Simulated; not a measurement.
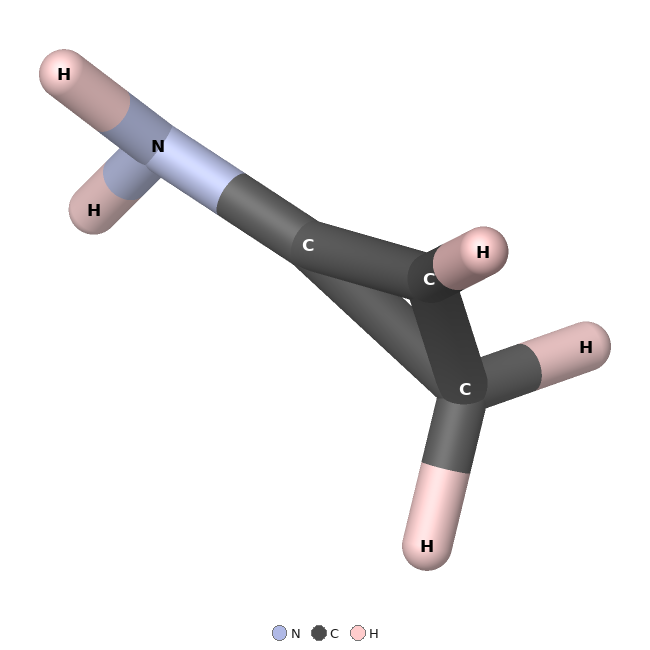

Starting geometry of the run.

Input file:

```yaml
crystal:
  periodic: [false, false, false]
  atoms:
    - {symbol: N, position_ang: [-0.340008, 1.296031, -0.820657]}
    - {symbol: C, position_ang: [0.110311, 0.187430, -0.193387]}
    - {symbol: C, position_ang: [1.010649, -0.710298, 0.053078]}
    - {symbol: C, position_ang: [-0.351995, -0.928458, 0.661700]}
    - {symbol: H, position_ang: [0.349537, 1.928326, -1.192433]}
    - {symbol: H, position_ang: [-1.148512, 1.741372, -0.422177]}
    - {symbol: H, position_ang: [1.994139, -1.121123, -0.077632]}
    - {symbol: H, position_ang: [-0.509442, -0.757361, 1.730805]}
    - {symbol: H, position_ang: [-1.026278, -1.682218, 0.243702]}
basis:
  gaussian: {orbitals: "6-31G*"}
hamiltonian: {xc: {name: BLYP}, dispersion: d3bj}
md: {timestep: 0.5 fs, n_steps: 50, ensemble: nvt_nose_hoover, temperature: 1000, initial_velocities: maxwell_boltzmann, seed: 697}
```

Command:

```sh
dft run in.yaml --threads 2 --pin off --events-out ev --progress --plain --max-ram 4352MiB
```

What the program printed (its end):

```
mean field -4677.16204561 eV, -171.8825348820 hartree, gradient 9.6e-6 eV, S^2 0.000000; 1 other end points of the search recorded, 0 dependent functions left out
the calculation of the forces begins
reference -4677.16230017 eV, -171.8825442369 hartree; 15, 15 occupied and 55, 55 virtual orbitals, 893 factors
md step    50: t =    25.00 fs  T =   559.9 K  F+E_penalty+E_count = -4677.46603359 eV  E_kin = 0.506565 eV  conserved = -4676.97136052 eV  (48 SCF iters, 3 dispersion substeps)
Total energy: -4677.46628815 eV, -171.8937155890 hartree
Atom 0 at    -0.369505     1.353688    -0.716817 Å, force     0.632884     0.978969    -1.366948 eV/Å
Atom 1 at     0.144973     0.212423    -0.221486 Å, force     1.430348    -3.307038     0.964758 eV/Å
Atom 2 at     1.039843    -0.786045     0.021677 Å, force    -0.198764     0.700398    -0.062853 eV/Å
Atom 3 at    -0.362730    -0.899562     0.639417 Å, force     0.941580     1.317236     1.161161 eV/Å
Atom 4 at     0.299328     1.702463    -1.449087 Å, force    -1.111233     0.233536     0.347626 eV/Å
Atom 5 at    -1.336096     1.183185    -1.058070 Å, force     0.525744     0.478136    -0.043432 eV/Å
Atom 6 at     2.084645    -1.187158     0.251800 Å, force    -1.432103     0.782536    -0.642202 eV/Å
Atom 7 at    -0.415826    -0.609548     1.698525 Å, force    -0.382396    -0.174933     0.398455 eV/Å
Atom 8 at    -1.195694    -1.520686     0.370659 Å, force    -0.406060    -1.008840    -0.756565 eV/Å
Dipole moment:    -0.110670     0.218482    -0.346157 e Å
```

The run converged.

Cost: the calculation behind this (9 atoms in its input) took 43 s on 2 threads of Arm Neoverse V2. The host was shared with other jobs. The program was a development build.
